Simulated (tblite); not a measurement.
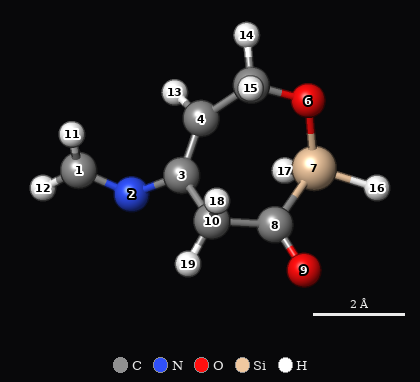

The structure as given in the input (ball-and-stick view, seen at a tilt; atoms are numbered from 1 in the order of the input). Bond lengths as drawn: C–C 1.34 to 1.51 Å, C–H 1.08 to 1.13 Å, C–N 1.30 to 1.40 Å, C–O 1.24 to 1.37 Å, C–Si 1.86 Å, H–Si 1.47 to 1.48 Å and O–Si 1.69 Å.

Geometry relaxation, with input and output: C6H9NO2Si (part 1 of 2)

The run: geometry relaxation of C6H9NO2Si. Method and program: GFN2-xTB geometry optimisation, gas phase (tblite 0.8.0).

It belongs to a series of runs on one base structure; here: SiH2 inserted into a O-C bond.

Input file
```
{"job": {"kind": "relax", "xc": "GFN2-xTB", "basis": "xTB"}, "charge": 0, "multiplicity": 1}
C      3.022800    -0.277300     0.709200
N      1.810900    -0.693600     0.920200
C      0.746100    -0.327400     0.087500
C      0.403900     0.963900    -0.012400
C     -0.643900     1.667400    -0.765900
O     -1.931300     1.486800    -0.324800
Si    -2.185600     0.136300     0.659400
C     -1.387200    -1.325200    -0.173600
O     -2.096200    -2.325200    -0.348100
C      0.024800    -1.421000    -0.665000
H      3.241300     0.382400    -0.131300
H      3.772100    -0.615200     1.410300
H      1.014200     1.606700     0.615800
H     -0.465300     2.781300    -0.767400
H     -0.610000     1.415500    -1.862500
H     -3.608400    -0.166700     0.889800
H     -1.562400     0.254500     1.999700
H     -0.036700    -1.140400    -1.757200
H      0.480900    -2.393700    -0.491300
```

The first line tells a small driver script what to run in tblite; the rest is the geometry in Å.

Launched with:
```bash
OMP_NUM_THREADS=1 python <driver script> task.json out
```

The program's output
```
step      E/eV     max force
  0    -820.87988    3.643
  1    -821.14553    3.749
  2    -821.29228    1.167
  3    -821.35161    0.741
  4    -821.42914    0.746
  5    -821.45994    0.476
  6    -821.49298    0.456
  7    -821.52214    0.433
  8    -821.53986    0.425
  9    -821.56014    0.304
 10    -821.57245    0.319
 11    -821.58235    0.241
 12    -821.59000    0.202
 13    -821.59760    0.198
 14    -821.60459    0.218
 15    -821.61078    0.224
 16    -821.61589    0.166
 17    -821.62020    0.141
 18    -821.62412    0.168
 19    -821.62801    0.147
 20    -821.63174    0.160
 21    -821.63495    0.113
 22    -821.63747    0.123
 23    -821.63956    0.112
 24    -821.64142    0.101
 25    -821.64294    0.100
 26    -821.64406    0.096
 27    -821.64496    0.079
 28    -821.64593    0.071
 29    -821.64716    0.087
 30    -821.64853    0.082
 31    -821.64977    0.086
 32    -821.65083    0.090
 33    -821.65195    0.108
 34    -821.65337    0.126
 35    -821.65508    0.117
 36    -821.65682    0.114
 37    -821.65835    0.109
 38    -821.65967    0.080
 39    -821.66084    0.086
 40    -821.66185    0.086
 41    -821.66274    0.089
 42    -821.66357    0.086
 43    -821.66440    0.079
 44    -821.66527    0.081
 45    -821.66621    0.083
 46    -821.66722    0.089
 47    -821.66817    0.144
 48    -821.66903    0.087
 49    -821.66982    0.058
 50    -821.67063    0.060
 51    -821.67120    0.071
 52    -821.67215    0.089
 53    -821.67329    0.096
 54    -821.67506    0.097
 55    -821.67732    0.119
 56    -821.67965    0.119
 57    -821.68153    0.099
 58    -821.68284    0.156
 59    -821.68352    0.142
 60    -821.68464    0.069
 61    -821.68561    0.110
 62    -821.68647    0.120
 63    -821.68732    0.080
 64    -821.68783    0.043
 65    -821.68816    0.039
 66    -821.68847    0.037
 67    -821.68890    0.046
 68    -821.68948    0.057
 69    -821.69014    0.046
 70    -821.69072    0.055
 71    -821.69113    0.083
 72    -821.69139    0.075
 73    -821.69170    0.048
 74    -821.69209    0.056
 75    -821.69238    0.054
 76    -821.69271    0.046
 77    -821.69299    0.048
 78    -821.69328    0.045
 79    -821.69355    0.041
 80    -821.69381    0.045
 81    -821.69406    0.050
 82    -821.69428    0.041
 83    -821.69445    0.030
 84    -821.69459    0.033
 85    -821.69473    0.027
 86    -821.69489    0.028
 87    -821.69505    0.030
 88    -821.69520    0.039
 89    -821.69537    0.039
 90    -821.69557    0.040
 91    -821.69581    0.034
 92    -821.69604    0.049
 93    -821.69626    0.058
 94    -821.69649    0.064
 95    -821.69675    0.040
 96    -821.69703    0.036
 97    -821.69729    0.073
 98    -821.69749    0.052
 99    -821.69766    0.047
100    -821.69777    0.046
101    -821.69790    0.025
102    -821.69804    0.032
103    -821.69823    0.034
104    -821.69848    0.034
105    -821.69872    0.038
106    -821.69892    0.040
107    -821.69907    0.042
108    -821.69920    0.029
109    -821.69933    0.028
110    -821.69948    0.025
111    -821.69962    0.025
112    -821.69975    0.026
113    -821.69984    0.032
114    -821.69989    0.029
115    -821.69994    0.026
116    -821.69998    0.020
117    -821.70002    0.017
118    -821.70006    0.018
119    -821.70011    0.018
120    -821.70017    0.022
121    -821.70025    0.017
122    -821.70031    0.016
123    -821.70034    0.011
124    -821.70036    0.009
```

Trajectory as extended XYZ (Å, eV, eV/Å), 12 of the 125 frames kept, from step=0 to step=124
```
19
Properties=species:S:1:pos:R:3:forces:R:3 step=0 energy=-820.87988
C     3.0228   -0.2773    0.7092   -2.9340  -0.8140   0.4350
N     1.8109   -0.6936    0.9202    1.8970   0.4330  -0.7830
C     0.7461   -0.3274    0.0875    0.8970   0.0800  -0.6800
C     0.4039    0.9639   -0.0124    1.2810   0.2970   0.7850
C    -0.6439    1.6674   -0.7659    0.4840   1.3180  -1.8470
O    -1.9313    1.4868   -0.3248   -1.3970  -1.6120   1.4570
Si   -2.1856    0.1363    0.6594   -0.5450   1.5790   0.4640
C    -1.3872   -1.3252   -0.1736   -1.3400  -3.2620  -0.9130
O    -2.0962   -2.3252   -0.3481    0.4910   1.0550   0.3270
C     0.0248   -1.4210   -0.6650    0.4350   1.6260   0.0410
H     3.2413    0.3824   -0.1313    0.2850  -0.0730   0.1700
H     3.7721   -0.6152    1.4103    0.0080   0.1700  -0.1940
H     1.0142    1.6067    0.6158   -0.0830   0.1830  -0.0140
H    -0.4653    2.7813   -0.7674    0.0590  -0.7560   0.2920
H    -0.6100    1.4155   -1.8625    0.0280  -0.2340   0.4850
H    -3.6084   -0.1667    0.8898    0.3770   0.3530  -0.4520
H    -1.5624    0.2545    1.9997   -0.0510   0.1040  -0.2190
H    -0.0367   -1.1404   -1.7572    0.2990  -0.4510   0.8850
H     0.4809   -2.3937   -0.4913   -0.1920   0.0030  -0.2390
19
Properties=species:S:1:pos:R:3:forces:R:3 step=11 energy=-821.58235
C     2.9821   -0.3011    0.7040   -0.0410   0.0300   0.0640
N     1.8094   -0.7333    0.8186   -0.0110   0.0320   0.0610
C     0.7757   -0.2616    0.0273    0.1310   0.0820  -0.1850
C     0.5147    1.0544   -0.0242    0.0220  -0.0620   0.0370
C    -0.6207    1.6691   -0.7739   -0.1030   0.0020  -0.0380
O    -1.8844    1.3449   -0.2345   -0.1360   0.0730   0.0050
Si   -2.1958    0.0882    0.7454    0.0640  -0.0560  -0.1200
C    -1.4596   -1.4592   -0.1557   -0.0140   0.0370   0.0280
O    -2.1002   -2.4569   -0.3915    0.1440   0.0910   0.0160
C    -0.0131   -1.3376   -0.6577   -0.1280   0.0150   0.1190
H     3.2903    0.4037   -0.0754    0.0260   0.0040   0.0940
H     3.7305   -0.6312    1.4108   -0.0120  -0.0810  -0.0850
H     1.0752    1.7258    0.6109    0.1340  -0.0430  -0.0900
H    -0.5240    2.7622   -0.7537   -0.0770  -0.1050  -0.0390
H    -0.6210    1.3326   -1.8204    0.0320   0.0260  -0.0120
H    -3.6409   -0.0044    0.7503   -0.0040   0.1060  -0.0200
H    -1.5441    0.2827    2.0383   -0.0580  -0.1380   0.1150
H    -0.0480   -1.1656   -1.7404   -0.0620   0.0400   0.1190
H     0.4639   -2.3032   -0.4858    0.0920  -0.0530  -0.0700
19
Properties=species:S:1:pos:R:3:forces:R:3 step=23 energy=-821.63956
C     3.0010   -0.3098    0.7324   -0.0130   0.0200   0.0460
N     1.8213   -0.7293    0.8060   -0.0130   0.0400  -0.1040
C     0.7965   -0.2384    0.0130   -0.0560   0.0260   0.0010
C     0.5354    1.0753   -0.0614   -0.0030   0.0200  -0.0440
C    -0.6365    1.6658   -0.7880    0.0080  -0.0600   0.0370
O    -1.8811    1.3291   -0.2157    0.0350   0.0370   0.0630
Si   -2.2143    0.0696    0.7488   -0.0390   0.0470   0.0400
C    -1.4519   -1.4715   -0.1181    0.0250  -0.0160  -0.0190
O    -2.0638   -2.4868   -0.3480    0.0490  -0.0520   0.0400
C    -0.0178   -1.3183   -0.6358    0.0390   0.0080  -0.0350
H     3.3422    0.4476    0.0202   -0.0100  -0.0320   0.0040
H     3.7361   -0.7223    1.4063    0.0140  -0.0170   0.0330
H     1.1607    1.7630    0.4903   -0.0110  -0.0060  -0.0080
H    -0.5756    2.7605   -0.7855    0.0360  -0.0920  -0.0340
H    -0.6543    1.3108   -1.8296    0.0290   0.0580   0.0030
H    -3.6627    0.1117    0.7093    0.0060  -0.0420  -0.0050
H    -1.6282    0.1383    2.0917   -0.0190   0.0110  -0.0230
H    -0.1192   -1.1110   -1.7065   -0.0140   0.0470  -0.0070
H     0.5024   -2.2751   -0.5368   -0.0620   0.0030   0.0130
19
Properties=species:S:1:pos:R:3:forces:R:3 step=34 energy=-821.65337
C     3.0018   -0.3203    0.7508    0.0110   0.0310   0.0350
N     1.8176   -0.7315    0.7779    0.0280  -0.0420  -0.0100
C     0.8052   -0.2297   -0.0164    0.0060   0.0410   0.0450
C     0.5556    1.0851   -0.0911   -0.0080   0.0410  -0.0080
C    -0.6302    1.6689   -0.7915   -0.0710  -0.0050  -0.0010
O    -1.8598    1.3589   -0.1696   -0.0020  -0.0170   0.0410
Si   -2.2281    0.0706    0.7447    0.0030   0.0080   0.0370
C    -1.4389   -1.4712   -0.1024   -0.0580  -0.0320   0.0430
O    -1.9967   -2.5328   -0.2502   -0.0250   0.0530   0.0520
C    -0.0276   -1.2930   -0.6610    0.0080  -0.0100  -0.0270
H     3.3732    0.4472    0.0648   -0.0090  -0.0410   0.0000
H     3.7112   -0.7520    1.4425   -0.0190   0.0030  -0.0020
H     1.1887    1.7734    0.4489    0.0040  -0.0010   0.0200
H    -0.5552    2.7609   -0.8165   -0.0050  -0.0320  -0.0080
H    -0.6875    1.2986   -1.8256    0.0320   0.0180  -0.0100
H    -3.6787    0.0824    0.6883    0.0460   0.0030  -0.0350
H    -1.6769    0.1073    2.1054   -0.0120   0.0250  -0.0470
H    -0.1578   -1.0561   -1.7200   -0.0320   0.0120  -0.0770
H     0.4744   -2.2575   -0.5866    0.1030  -0.0550  -0.0470
19
Properties=species:S:1:pos:R:3:forces:R:3 step=45 energy=-821.66621
C     2.9905   -0.3399    0.7756   -0.0070   0.0150   0.0250
N     1.8036   -0.7425    0.7504    0.0130  -0.0200   0.0150
C     0.8134   -0.2269   -0.0587   -0.0030  -0.0120   0.0140
C     0.5624    1.0888   -0.1148    0.0360   0.0130   0.0100
C    -0.6321    1.6739   -0.7940   -0.0290   0.0030  -0.0160
O    -1.8411    1.3854   -0.1280   -0.0610  -0.0360  -0.0230
Si   -2.2178    0.0784    0.7538    0.0200  -0.0680  -0.0220
C    -1.3997   -1.4762   -0.0518    0.0110  -0.0130   0.0060
O    -1.9295   -2.5610   -0.0867    0.0300   0.0170   0.0170
C    -0.0304   -1.2781   -0.7118   -0.0280  -0.0010  -0.0100
H     3.3991    0.4224    0.1079   -0.0010   0.0060  -0.0220
H     3.6630   -0.7771    1.4985    0.0130  -0.0250   0.0010
H     1.1920    1.7692    0.4352    0.0430   0.0400   0.0580
H    -0.5523    2.7631   -0.8414    0.0190   0.0180  -0.0050
H    -0.7152    1.2838   -1.8175   -0.0100   0.0210  -0.0550
H    -3.6634    0.0424    0.6141    0.0370   0.0110   0.0220
H    -1.7169    0.1287    2.1306   -0.0160   0.0210  -0.0160
H    -0.2397   -0.9942   -1.7478   -0.0250   0.0260  -0.0020
H     0.5043   -2.2308   -0.7209   -0.0430  -0.0140   0.0030
19
Properties=species:S:1:pos:R:3:forces:R:3 step=56 energy=-821.67965
C     2.9726   -0.3682    0.7969   -0.0210  -0.0290  -0.0400
N     1.7831   -0.7625    0.7506   -0.0250   0.0020  -0.0230
C     0.8121   -0.2267   -0.0714   -0.0440  -0.0120   0.0070
C     0.5588    1.0908   -0.1097    0.0410   0.0040  -0.0480
C    -0.6212    1.6773   -0.8194   -0.0230  -0.0150   0.0180
O    -1.8453    1.3120   -0.2251   -0.0980   0.0240  -0.0390
Si   -2.1925    0.0664    0.7487   -0.0240  -0.0430  -0.0130
C    -1.3521   -1.5087    0.0203    0.0260  -0.0640  -0.0880
O    -1.8080   -2.6253    0.0778    0.0300   0.1000   0.0570
C    -0.0499   -1.2509   -0.7481    0.0200  -0.0400  -0.0060
H     3.3938    0.3926    0.1370    0.0110   0.0520  -0.0290
H     3.6418   -0.8205    1.5137   -0.0350  -0.0260   0.0300
H     1.1662    1.7623    0.4769    0.0320   0.0410  -0.0070
H    -0.5830    2.7710   -0.8166    0.0730  -0.0060   0.0550
H    -0.6545    1.3452   -1.8684    0.0370  -0.0110   0.0220
H    -3.6330    0.0237    0.6047   -0.0690  -0.0100  -0.0080
H    -1.7336    0.2197    2.1287    0.0470   0.0030   0.0220
H    -0.3472   -0.8910   -1.7395   -0.0010  -0.0110   0.0770
H     0.4822   -2.1983   -0.8647    0.0220   0.0420   0.0140
```

Timing: the GFN2-xTB geometry optimisation behind this (19 atoms in its input) needed 0.94 s of wall time on one thread of Arm Neoverse V2, with a peak memory of 0.18 GiB. The host was shared with other jobs.
